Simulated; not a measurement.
# Ti2Co: a trial structure relaxed, part 2 of 4

Where does Ti2Co go from the start given, rutile type (P4_2/mnm, No. 136)?

DFT PBE, scalar-relativistic, plane waves, PAW.

## 3. A loose first relaxation

Contents of input.yaml:

```yaml
crystal:
  lattice:
    - [4.9611271302, 0.0, 0.0]
    - [0.0, 4.9611271302, 0.0]
    - [0.0, 0.0, 3.1954669521]
  atoms:
    - { symbol: Ti, position: [0.306, 0.306, 0.0] }
    - { symbol: Ti, position: [0.194, 0.806, 0.5] }
    - { symbol: Ti, position: [0.694, 0.694, 0.0] }
    - { symbol: Ti, position: [0.806, 0.194, 0.5] }
    - { symbol: Co, position: [0.0, 0.0, 0.0] }
    - { symbol: Co, position: [0.5, 0.5, 0.5] }
basis:
  ecutwfc: 420
kpoints:
  mp_grid: { grid: [4, 4, 6] }
hamiltonian:
  xc: pbe
scf:
  occupations: { method: gaussian, width: 0.1 }
  lower_state_search: "off"
output:
  forces: true
  stress: true
  eigenvalues: true
relax:
  adjacent_minimum: "off"
  f_tol: 0.04
  max_steps: 70
  cell: { stress_tol: 0.4 }
```

Run with:

```sh
> dft run input.yaml --threads 1 --pin off --max-ram 2560MiB --backend cpu --events-out ev --progress --plain --runs-dir out
```

Standard output:

```text
Warning: RAYON_NUM_THREADS=1 ignored (pool sized by the plan → 1); use --threads N
Engine: dft, aarch64-unknown-linux-gnu
Pseudopotentials: kind: paw
Pseudopotential: Ti, paw, valence charge 12, recommended cutoff 420 eV (normal), Ti.paw
Pseudopotential: Co, paw, valence charge 17, recommended cutoff 420 eV (normal), Co.paw
Functional definition: PBE
  parameter kappa = 0.804
  parameter beta = 0.06672455060314922
  exchange = pbe_x(kappa = kappa, mu = beta*pi^2/3)
  correlation = pbe_c(beta = beta)
Crystal: 6 atoms, lattice volume = 78.649 Å³
Basis set: ecut = 420 eV, 1551 PW (Γ), exchange–correlation on 72×72×48 points (8 copies of the dense FFT grid, shifted against one another)
Bands: 50, of which v1, the nominal top of the filled ones, is band 41 counted from 1 (40 counted from 0)
Symmetry: 16 space group operations
Space group: P42/mnm (ITA 136), of the structure as read, at distance tolerance 4.3e-5 Å
k-points: 24 of 96
Non-local potential: Ti, projectors of the file, l = 0: 3, l = 1: 2, l = 2: 3, l = 3: 1
Non-local potential: Co, projectors of the file, l = 0: 3, l = 1: 2, l = 2: 3, l = 3: 1
PAW form: soft (Blöchl's): semilocal exchange-correlation on the pseudo side does not see the compensation charge
PAW one-centre angular grid: Ti, 590 points (default); XC on 64 Gauss nodes
PAW one-centre angular grid: Co, 590 points (default); XC on 64 Gauss nodes
Initial density: superposition of atomic densities (neutral atoms: chi_scale 0, normalization atom), corrected by the library's trained network
Initial wavefunctions: pseudopotential atomic-orbital guess
Functional: x = pbe(κ = 0.804, μ = 0.2195149727645171), c = pbe(β = 0.06672455060314922)
SCF iter   1: F=—  HF=-20245.565465 eV  |F-HF|=—  |Δ(HF+E_count)|=         —  Δρ=4.15e-2  dr2=1.00e0  ethr=1.77e-3  ⟨swp⟩=5.2  Hψ=3983  notcnv=0
preconditioner: auto → Kerker (q_TF=auto, 2.747 Å⁻¹)  [metal: Δε(μ)=0.023 eV  Ē_g=4.317 eV  σ=0.100 eV  W_gap=0.13  n_scr=30 (ndim 8)  ℏωp=24.4 eV  f_vac=0.000  D(μ)=9.09/eV (n_scr^D=136)]
SCF iter   2: F=—  HF=-20245.480779 eV  |F-HF|=—  |Δ(HF+E_count)|=   8.47e-2  Δρ=1.25e-2  dr2=1.19e-1  ethr=1.22e-3  ⟨swp⟩=2.0  Hψ=1514  notcnv=0  defer=54
SCF iter   3: F=—  HF=-20245.461355 eV  |F-HF|=—  |Δ(HF+E_count)|=   1.94e-2  Δρ=3.72e-3  dr2=1.32e-2  ethr=1.45e-4  ⟨swp⟩=1.4  Hψ=1168  notcnv=0  defer=54
SCF iter   4: F=—  HF=-20245.459255 eV  |F-HF|=—  |Δ(HF+E_count)|=   2.10e-3  Δρ=2.05e-3  dr2=3.25e-3  ethr=1.61e-5  ⟨swp⟩=2.0  Hψ=1510  notcnv=0  defer=54
SCF iter   5: F=—  HF=-20245.458840 eV  |F-HF|=—  |Δ(HF+E_count)|=   4.16e-4  Δρ=3.47e-4  dr2=1.08e-4  ethr=3.96e-6  ⟨swp⟩=1.7  Hψ=1246  notcnv=0  defer=54
SCF iter   6: F=—  HF=-20245.458829 eV  |F-HF|=—  |Δ(HF+E_count)|=   1.05e-5  Δρ=1.71e-4  dr2=1.95e-5  ethr=1.31e-7  ⟨swp⟩=2.6  Hψ=1820  notcnv=0  defer=54
SCF iter   7: F=—  HF=-20245.458620 eV  |F-HF|=—  |Δ(HF+E_count)|=   2.09e-4  Δρ=4.34e-5  dr2=1.32e-6  ethr=2.38e-8  ⟨swp⟩=2.0  Hψ=1541  notcnv=0  defer=55
SCF iter   8: F=-20245.458620 eV  HF=-20245.458620 eV  |F-HF|=3.21e-8  |Δ(HF+E_count)|=   6.30e-8  Δρ=1.23e-5  dr2=8.18e-8  ethr=1.22e-10  ⟨swp⟩=7.8  Hψ=5397  notcnv=0
SCF 1 converged in 8 iterations: F = -20245.458620 eV  dr2 = 8.18e-8
relax step   1: F+E_penalty+E_count = -20245.45861974 eV  Δ(F+E_penalty+E_count) = +0.000e0 eV  max|allowed force component| = 9.941e-1 eV/Å  Δτ_max = 0.0000 Å  P = +62.595 GPa  Ω = 78.649 Å³  (8 SCF iters, dr2 threshold 1.00e-7 eV, accepted)
Crystal: 6 atoms, lattice volume = 90.632 Å³
Basis set: ecut = 420 eV, 1819 PW (Γ), exchange–correlation on 72×72×48 points (8 copies of the dense FFT grid, shifted against one another)
Initial density: handed on by an earlier stage of this run
Initial wavefunctions: those handed on with the density
iter 1 solved again at ethr=6.49e-4 eV; its pass at ethr=3.10e-3 eV (dr2=5.32e-1 eV) is discarded
SCF iter   1: F=—  HF=-20248.682715 eV  |F-HF|=—  |Δ(HF+E_count)|=         —  Δρ=2.60e-2  dr2=5.33e-1  ethr=6.49e-4  ⟨swp⟩=1.0  Hψ=6674  notcnv=0
preconditioner: auto → Kerker (q_TF=auto, 2.683 Å⁻¹)  [metal: Δε(μ)=0.064 eV  Ē_g=3.748 eV  σ=0.100 eV  W_gap=0.35  n_scr=30 (ndim 8)  ℏωp=22.7 eV  f_vac=0.000  D(μ)=10.07/eV (n_scr^D=144)]
SCF iter   2: F=—  HF=-20248.662914 eV  |F-HF|=—  |Δ(HF+E_count)|=   1.98e-2  Δρ=8.91e-3  dr2=1.03e-1  ethr=6.49e-4  ⟨swp⟩=2.0  Hψ=1402  notcnv=0
SCF iter   3: F=—  HF=-20248.652503 eV  |F-HF|=—  |Δ(HF+E_count)|=   1.04e-2  Δρ=4.27e-3  dr2=2.42e-2  ethr=1.26e-4  ⟨swp⟩=1.0  Hψ=1201  notcnv=0
SCF iter   4: F=—  HF=-20248.649186 eV  |F-HF|=—  |Δ(HF+E_count)|=   3.32e-3  Δρ=1.46e-3  dr2=1.23e-3  ethr=2.95e-5  ⟨swp⟩=2.1  Hψ=1437  notcnv=0
SCF iter   5: F=—  HF=-20248.649229 eV  |F-HF|=—  |Δ(HF+E_count)|=   4.27e-5  Δρ=3.00e-4  dr2=1.03e-4  ethr=1.50e-6  ⟨swp⟩=2.0  Hψ=2134  notcnv=0
SCF iter   6: F=—  HF=-20248.649029 eV  |F-HF|=—  |Δ(HF+E_count)|=   2.00e-4  Δρ=9.87e-5  dr2=1.12e-5  ethr=1.25e-7  ⟨swp⟩=2.2  Hψ=1583  notcnv=0
SCF iter   7: F=—  HF=-20248.649028 eV  |F-HF|=—  |Δ(HF+E_count)|=   1.18e-6  Δρ=2.93e-5  dr2=6.83e-7  ethr=1.36e-8  ⟨swp⟩=2.0  Hψ=1560  notcnv=0
SCF iter   8: F=-20248.649028 eV  HF=-20248.649028 eV  |F-HF|=6.27e-8  |Δ(HF+E_count)|=   1.88e-8  Δρ=1.19e-5  dr2=1.26e-7  ethr=7.32e-10  ⟨swp⟩=6.3  Hψ=4982  notcnv=0
SCF 2 converged in 8 iterations: F = -20248.649028 eV  dr2 = 1.26e-7
relax step   2: F+E_penalty+E_count = -20248.64902786 eV  Δ(F+E_penalty+E_count) = -3.190e0 eV  max|allowed force component| = 5.154e-1 eV/Å  Δτ_max = 0.0103 Å  P = +24.881 GPa  Ω = 90.632 Å³  energy of the carried Pulay correction = -7.422e-3 eV  (8 SCF iters, dr2 threshold 6.00e-7 eV, accepted)
Crystal: 6 atoms, lattice volume = 100.702 Å³
Basis set: ecut = 420 eV, 1959 PW (Γ), exchange–correlation on 72×72×48 points (8 copies of the dense FFT grid, shifted against one another)
iter 1 solved again at ethr=3.37e-4 eV; its pass at ethr=3.10e-3 eV (dr2=2.76e-1 eV) is discarded
SCF iter   1: F=—  HF=-20249.595041 eV  |F-HF|=—  |Δ(HF+E_count)|=         —  Δρ=1.55e-2  dr2=2.73e-1  ethr=3.37e-4  ⟨swp⟩=1.1  Hψ=6472  notcnv=0
preconditioner: auto → Kerker (q_TF=auto, 2.636 Å⁻¹)  [metal: Δε(μ)=0.021 eV  Ē_g=3.347 eV  σ=0.100 eV  W_gap=0.12  n_scr=38 (ndim 8)  ℏωp=21.6 eV  f_vac=0.000  D(μ)=10.19/eV (n_scr^D=136)]
SCF iter   2: F=—  HF=-20249.577372 eV  |F-HF|=—  |Δ(HF+E_count)|=   1.77e-2  Δρ=6.24e-3  dr2=6.74e-2  ethr=3.33e-4  ⟨swp⟩=1.8  Hψ=1265  notcnv=0
SCF iter   3: F=—  HF=-20249.567664 eV  |F-HF|=—  |Δ(HF+E_count)|=   9.71e-3  Δρ=2.96e-3  dr2=1.19e-2  ethr=8.22e-5  ⟨swp⟩=1.6  Hψ=1230  notcnv=0
SCF iter   4: F=—  HF=-20249.566160 eV  |F-HF|=—  |Δ(HF+E_count)|=   1.50e-3  Δρ=1.08e-3  dr2=7.57e-4  ethr=1.46e-5  ⟨swp⟩=2.0  Hψ=1519  notcnv=0
SCF iter   5: F=—  HF=-20249.566146 eV  |F-HF|=—  |Δ(HF+E_count)|=   1.36e-5  Δρ=2.20e-4  dr2=5.13e-5  ethr=9.23e-7  ⟨swp⟩=2.1  Hψ=1559  notcnv=0
SCF iter   6: F=—  HF=-20249.566184 eV  |F-HF|=—  |Δ(HF+E_count)|=   3.80e-5  Δρ=6.84e-5  dr2=5.49e-6  ethr=6.25e-8  ⟨swp⟩=2.0  Hψ=1575  notcnv=0
SCF iter   7: F=—  HF=-20249.566184 eV  |F-HF|=—  |Δ(HF+E_count)|=   2.44e-7  Δρ=2.66e-5  dr2=7.09e-7  ethr=6.70e-9  ⟨swp⟩=2.0  Hψ=2072  notcnv=0
SCF iter   8: F=-20249.566184 eV  HF=-20249.566184 eV  |F-HF|=4.56e-8  |Δ(HF+E_count)|=   4.00e-8  Δρ=9.48e-6  dr2=9.54e-8  ethr=7.32e-10  ⟨swp⟩=6.3  Hψ=5141  notcnv=0
the search or the solves at the SCF's close seem to have found levels that the self-consistency loop had missed (the run counts 1). By its estimate they hold under 1e-12 electrons; where the run keeps them, the occupations were computed again with them
SCF 3 converged in 8 iterations: F = -20249.566184 eV  dr2 = 9.54e-8
relax step   3: F+E_penalty+E_count = -20249.56618411 eV  Δ(F+E_penalty+E_count) = -9.172e-1 eV  max|allowed force component| = 2.134e-1 eV/Å  Δτ_max = 0.0174 Å  P = +4.643 GPa  Ω = 100.702 Å³  energy of the carried Pulay correction = -1.290e-2 eV  (8 SCF iters, dr2 threshold 6.00e-7 eV, accepted)
[... from here on, the SCF cycles and remarks between the steps are left out ...]
relax step   4: F+E_penalty+E_count = -20249.61558327 eV  Δ(F+E_penalty+E_count) = -4.940e-2 eV  max|allowed force component| = 1.322e-1 eV/Å  Δτ_max = 0.0107 Å  P = +0.248 GPa  Ω = 103.364 Å³  energy of the carried Pulay correction = -1.425e-2 eV  (6 SCF iters, dr2 threshold 6.00e-7 eV, accepted)
relax step   5: F+E_penalty+E_count = -20249.62745147 eV  Δ(F+E_penalty+E_count) = -1.187e-2 eV  max|allowed force component| = 7.981e-2 eV/Å  Δτ_max = 0.0140 Å  P = +0.117 GPa  Ω = 103.267 Å³  energy of the carried Pulay correction = -1.420e-2 eV  (6 SCF iters, dr2 threshold 6.00e-7 eV, accepted)
relax step   6: F+E_penalty+E_count = -20249.63341139 eV  Δ(F+E_penalty+E_count) = -5.960e-3 eV  max|allowed force component| = 6.547e-3 eV/Å  Δτ_max = 0.0227 Å  P = -0.027 GPa  Ω = 103.119 Å³  energy of the carried Pulay correction = -1.412e-2 eV  (6 SCF iters, dr2 threshold 6.00e-7 eV, accepted)
relax step   7: F+E_penalty+E_count = -20249.76571538 eV  Δ(F+E_penalty+E_count) = -1.323e-1 eV  max|allowed force component| = 7.838e-3 eV/Å  Δτ_max = 0.0000 Å  P = +2.672 GPa  Ω = 103.119 Å³  stress off target by 2.87e0 GPa  SCF on the basis re-selected at this cell (its energy is not comparable with the rows above)  (8 SCF iters)
relax step   8: F+E_penalty+E_count = -20249.78358395 eV  Δ(F+E_penalty+E_count) = -1.787e-2 eV  max|allowed force component| = 2.031e-3 eV/Å  Δτ_max = 0.0097 Å  P = +0.740 GPa  Ω = 104.826 Å³  energy of the carried Pulay correction = -6.015e-4 eV  (6 SCF iters, dr2 threshold 6.00e-7 eV, accepted)
relax step   9: F+E_penalty+E_count = -20249.78507615 eV  Δ(F+E_penalty+E_count) = -1.492e-3 eV  max|allowed force component| = 4.418e-3 eV/Å  Δτ_max = 0.0021 Å  P = -0.052 GPa  Ω = 105.524 Å³  energy of the carried Pulay correction = -8.939e-4 eV  (6 SCF iters, dr2 threshold 6.00e-7 eV, accepted)
relax step  10: F+E_penalty+E_count = -20249.78521441 eV  Δ(F+E_penalty+E_count) = -1.383e-4 eV  max|allowed force component| = 3.462e-4 eV/Å  Δτ_max = 0.0024 Å  P = -0.026 GPa  Ω = 105.503 Å³  energy of the carried Pulay correction = -8.852e-4 eV  (6 SCF iters, accepted)
iter 1 solved again at ethr=9.14e-7 eV; its pass at ethr=3.10e-3 eV (dr2=7.50e-4 eV) is discarded
SCF iter   1: F=—  HF=-20249.785250 eV  |F-HF|=—  |Δ(HF+E_count)|=         —  Δρ=4.07e-4  dr2=4.39e-6  ethr=9.14e-7  ⟨swp⟩=3.0  Hψ=6850  notcnv=0
SCF iter   2: F=—  HF=-20249.785828 eV  |F-HF|=—  |Δ(HF+E_count)|=   5.78e-4  Δρ=2.14e-4  dr2=3.05e-6  ethr=5.36e-9  ⟨swp⟩=2.2  Hψ=1814  notcnv=0
SCF iter   3: F=—  HF=-20249.786023 eV  |F-HF|=—  |Δ(HF+E_count)|=   1.95e-4  Δρ=2.88e-5  dr2=1.58e-7  ethr=3.72e-9  ⟨swp⟩=1.4  Hψ=1494  notcnv=0
SCF iter   4: F=—  HF=-20249.786026 eV  |F-HF|=—  |Δ(HF+E_count)|=   2.58e-6  Δρ=5.67e-6  dr2=1.41e-8  ethr=1.92e-10  ⟨swp⟩=2.0  Hψ=1564  notcnv=0
SCF iter   5: F=—  HF=-20249.786026 eV  |F-HF|=—  |Δ(HF+E_count)|=   2.83e-8  Δρ=4.03e-6  dr2=1.08e-8  ethr=1.72e-11  ⟨swp⟩=2.0  Hψ=2136  notcnv=0
SCF iter   6: F=-20249.786026 eV  HF=-20249.786026 eV  |F-HF|=5.09e-11  |Δ(HF+E_count)|=   1.86e-8  Δρ=2.88e-7  dr2=6.64e-11  ethr=4.68e-12  ⟨swp⟩=3.2  Hψ=3913  notcnv=0
SCF 11 converged in 6 iterations: F = -20249.786026 eV  dr2 = 6.64e-11
relax step  11: F+E_penalty+E_count = -20249.78602596 eV  Δ(F+E_penalty+E_count) = -8.115e-4 eV  max|allowed force component| = 3.498e-4 eV/Å  Δτ_max = 0.0000 Å  P = -0.035 GPa  Ω = 105.503 Å³  stress off target by 5.88e-2 GPa  SCF on the basis re-selected at this cell (its energy is not comparable with the rows above)  (6 SCF iters)
basis re-selected at this cell: Δ(F+E_penalty+E_count) = -8.115e-4 eV, ΔP = -0.009 GPa vs the last step (what re-selecting the basis moved, of the pressure what is left beyond the Pulay correction that the steps carried, after the strain that the cell walked since its last selection, with what the two solves' SCF thresholds leave and, on support functions, any second-order correction that the steps lacked; it is no measure of the basis error at this ecutwfc). This SCF's stress stands 5.88e-2 GPa from its target on what of the cell is left free (relax.cell.stress_tol is 4.00e-1 GPa) and its largest allowed force component is 3.50e-4 eV/Å (relax.f_tol is 4.00e-2 eV/Å): within both
SCF converged after 6 iterations
Free energy (F): -20249.786026 eV
Harris-Foulkes:  -20249.786026 eV  (|F-HF|=5.09e-11)
Internal energy: -20249.746866 eV  (E = F + TS)
E sigma→0 (E₀):  -20249.766446 eV
Entropy (-TS):   -0.039160 eV (-6.527 meV/atom)
Fermi energy:    12.238647 eV
--- Per-component energies (eV) ---
  E_band       = -1412.139829
  E_kinetic    = 2009.728254
  E_local      = -11812.372836  (includes V_loc(G=0)·N_el)
  E_nonlocal   = 936.934109
  E_hartree    = 5013.097327
  E_xc         = -708.830725
  E_vxc        = -899.360310  (∫ρ·V_xc dr)
  E_paw        = -7225.673158  (= ΣΔE_a)
  E_vpaw       = -1673.263508  (= ΣTr[D̂ρ^β])
  E_aug_tail   = 0.000642  (compensation charges beyond the density's cutoff)
  E_ewald      = -8462.630478
  E_smearing   = -0.039160  (= −TS)
  E_closure    = 0.000000  (closes the sum)
  Σ components = -20249.786026   (vs F -20249.786026, Δ=0.00e0)
--- Forces (eV/Å), atoms counted from 1 ---
  atom   1  Ti    -0.00034979    -0.00034979     0.00000000
  atom   2  Ti     0.00034979    -0.00034979     0.00000000
  atom   3  Ti     0.00034979     0.00034979     0.00000000
  atom   4  Ti    -0.00034979     0.00034979     0.00000000
  atom   5  Co    -0.00000000    -0.00000000     0.00000000
  atom   6  Co    -0.00000000    -0.00000000     0.00000000
  max |Σ_I F_I| component: 2.08e-17 eV/Å
--- Stress (GPa, compression-positive) ---
       -0.058811       0.000000       0.000000
        0.000000      -0.058811       0.000000
        0.000000       0.000000       0.012240
  P = ⅓ Tr σ = -0.0351 GPa (-0.351 kbar)
--- Band table (eV; the first three rows and the last of 24) ---
  k-point 0: bands = ["-82.9000", "-82.8999", "-46.3723", "-46.3723", "-46.1532", "-46.1532", "-46.1432", "-46.1427", "-44.8860", "-44.8521", "-44.8263", "-44.8263", "-21.2911", "-21.2284", "-21.2284", "-21.1937", "-21.1456", "-21.1281", "-21.0839", "-21.0839", "-21.0413", "-21.0361", "-20.9832", "-20.9832", "5.9160", "8.7388", "9.1941", "9.3820", "9.4510", "9.4510", "9.5431", "9.6947", "9.7315", "9.7315", "10.1617", "10.3035", "10.3648", "10.3648", "11.5466", "11.7288", "12.3678", "12.6984", "12.6984", "13.1679", "13.2718", "13.5409", "13.5409", "13.8959", "13.8959", "13.9717"]
  k-point 1: bands = ["-82.8999", "-82.8999", "-46.3720", "-46.3720", "-46.1498", "-46.1498", "-46.1488", "-46.1485", "-44.8774", "-44.8481", "-44.8297", "-44.8297", "-21.2803", "-21.2245", "-21.2245", "-21.1827", "-21.1543", "-21.1328", "-21.0914", "-21.0914", "-21.0570", "-21.0471", "-20.9877", "-20.9877", "6.2892", "8.8512", "9.1719", "9.1719", "9.3887", "9.4803", "9.5399", "9.6363", "10.1349", "10.2234", "10.2234", "10.2783", "10.4780", "10.4780", "11.3642", "11.9091", "12.3954", "12.5826", "12.5826", "12.8910", "13.0865", "13.5353", "13.5353", "13.9838", "14.0551", "14.0551"]
  k-point 2: bands = ["-82.8999", "-82.8999", "-46.3715", "-46.3715", "-46.1598", "-46.1598", "-46.1430", "-46.1430", "-44.8588", "-44.8420", "-44.8366", "-44.8366", "-21.2517", "-21.2164", "-21.2164", "-21.1789", "-21.1625", "-21.1286", "-21.1062", "-21.1062", "-21.1027", "-21.0666", "-20.9971", "-20.9971", "7.3190", "9.0250", "9.0818", "9.0818", "9.3795", "9.4939", "9.7559", "9.8449", "10.1181", "10.1408", "10.1408", "10.1902", "11.1980", "11.4235", "11.4235", "12.1671", "12.1933", "12.3112", "12.3112", "12.5380", "12.9651", "13.2894", "13.6761", "13.6761", "14.0020", "14.1444"]
  k-point 23: bands = ["-82.8998", "-82.8998", "-46.3713", "-46.3713", "-46.1653", "-46.1653", "-46.1396", "-46.1396", "-44.8436", "-44.8436", "-44.8407", "-44.8407", "-21.2585", "-21.2585", "-21.2008", "-21.2008", "-21.1936", "-21.1936", "-21.0813", "-21.0813", "-21.0454", "-21.0454", "-21.0015", "-21.0015", "8.9897", "8.9897", "9.1065", "9.1065", "9.5493", "9.5493", "9.7583", "9.7583", "9.8776", "9.8776", "10.3855", "10.3855", "10.6442", "10.6442", "11.7727", "11.7727", "12.0670", "12.0670", "13.2477", "13.2477", "13.3537", "13.3537", "13.3573", "13.3573", "13.6906", "13.6906"]
--- Relaxed structure (9 steps of the walk, 9 accepted, 2 SCFs on fresh bases) ---
  F+E_penalty+E_count = -20249.78602596 eV   max|allowed force component| = 3.498e-4 eV/Å   (the final SCF, on the basis selected at the relaxed cell)
  cell:  # Å, volume = 105.5031 Å³
    - [5.435184762192073, 3.06637448379886e-34, 0.0]
    - [-6.495138679319403e-33, 5.435184762192073, 0.0]
    - [0.0, 0.0, 3.5713853647513316]
  atoms:
    - { symbol: Ti, position: [0.2973214998238619, 0.2973214998238619, 0.0] }
    - { symbol: Ti, position: [0.20267850017613812, 0.797321499823862, 0.5] }
    - { symbol: Ti, position: [0.7026785001761381, 0.7026785001761381, 0.0] }
    - { symbol: Ti, position: [0.797321499823862, 0.20267850017613812, 0.5] }
    - { symbol: Co, position: [-1.384083410657942e-19, -2.1853948589335187e-20, 0.0] }
    - { symbol: Co, position: [0.5, 0.5, 0.5] }
```

Run time: 100 s. Hardware: 1 thread of Arm Neoverse V1, shared host; peak memory 0.43 GiB.

The steps of the relaxation:

| step | E - E(step 1) (eV/cell) | largest force component (eV/Å) | pressure (GPa) | volume (Å³) |
| --- | --- | --- | --- | --- |
| 1 | 0.0000 | 0.9941 | 62.60 | 78.65 |
| 2 | -3.1904 | 0.5154 | 24.88 | 90.63 |
| 3 | -4.1076 | 0.2134 | 4.64 | 100.70 |
| 4 | -4.1570 | 0.1322 | 0.25 | 103.36 |
| 5 | -4.1688 | 0.0798 | 0.12 | 103.27 |
| 6 | -4.1748 | 0.0065 | -0.03 | 103.12 |
| 7 | -4.3071 | 0.0078 | 2.67 | 103.12 |
| 8 | -4.3250 | 0.0020 | 0.74 | 104.83 |
| 9 | -4.3265 | 0.0044 | -0.05 | 105.52 |
| 10 | -4.3266 | 0.0003 | -0.03 | 105.50 |
| 11 | -4.3274 | 0.0003 | -0.04 | 105.50 |

Step 1 is the start. Steps 7, 11 each repeat the geometry before them on a plane-wave basis chosen anew, so the energy can jump there without any move.

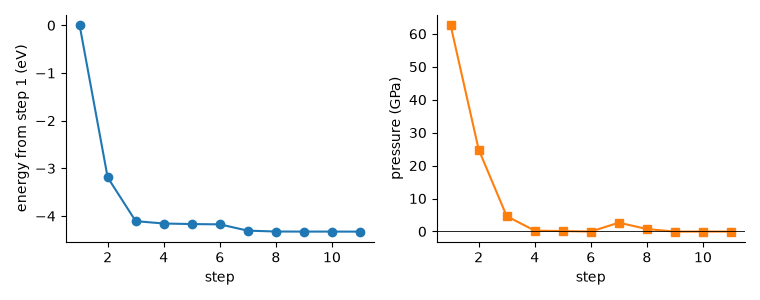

Energy and pressure along the relaxation.

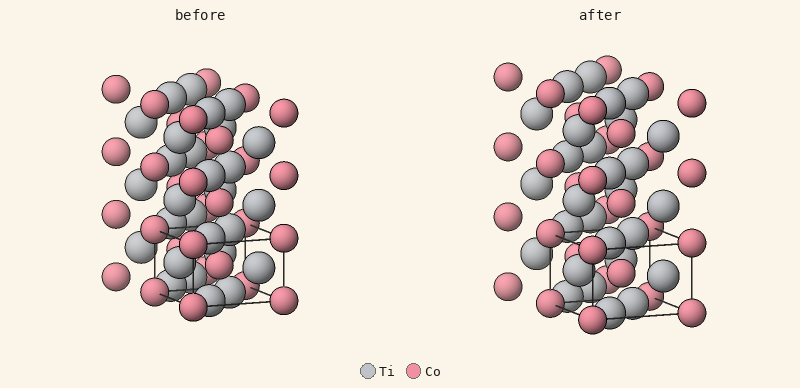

Before and after, at one scale.

|  | before | after | change |
| --- | --- | --- | --- |
| a (Å) | 4.961 | 5.435 | +9.6 % |
| b (Å) | 4.961 | 5.435 | +9.6 % |
| c (Å) | 3.195 | 3.571 | +11.8 % |
| volume (Å³/atom) | 13.11 | 17.58 | +34.1 % |
| shortest distance (Å) | 2.099 | 2.285 | +8.9 % |
| space group (0.01 Å) | P4_2/mnm | P4_2/mnm | same |

The run keeps the 16 symmetry operations of the start, so it could not have lowered the symmetry.

[end of part 2 of 4]
